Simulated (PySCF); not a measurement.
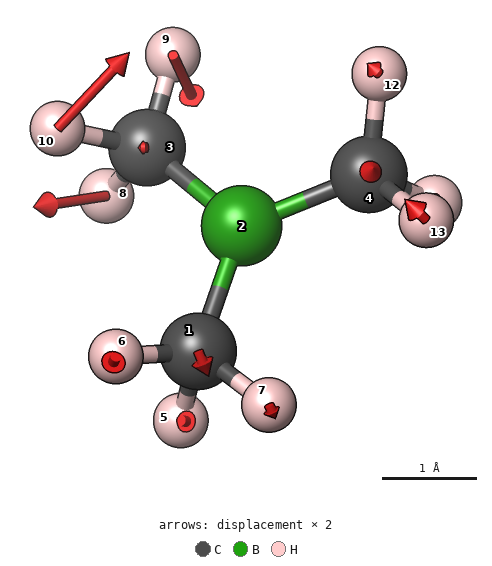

This is a relaxation of C₃H₉B. The starting structure is drawn; red arrows show the displacements, 2 times their true length. The two geometries are superimposed by the best rigid fit.

Style: ball-and-stick. Shown at a tilt.

The start comes from GFN2-xTB. Its atoms were then displaced at random by about 0.03 Å.

Computed with PBE0-D3(BJ)/def2-SVP geometry optimisation, gas phase (PySCF 2.14.0, density-fitted response routines). 

Q: Atoms of which element are displaced furthest, and by how much?

A: Hydrogen: up to 0.58 Å, against 0.16 Å for carbon.

Q: What happened in the run?

A: The atom that moves furthest after the best rigid fit is an H atom (0.58 Å). By element the largest moves are H 0.58 Å, C 0.16 Å, B 0.03 Å. Among the contacts that change: C–H 1.259 → 1.101 Å, B–C 1.482 → 1.573 Å, B–C 1.503 → 1.575 Å, C–H 1.158 → 1.100 Å. Among the angles between lasting bonds that change: H–C–H 96.5° → 106.2°, B–C–H 114.6° → 105.3°, B–C–H 118.9° → 110.0°. Among other motions, groups turn about B–C by about 35°. The energy falls by 0.892 eV in 14 geometry steps.

Time and hardware: the PBE0-D3(BJ)/def2-SVP geometry optimisation behind this (13 atoms in its input) took 35 s of wall time on one thread of Arm Neoverse V2, with a peak memory of 0.4 GiB. The host was shared with other jobs.
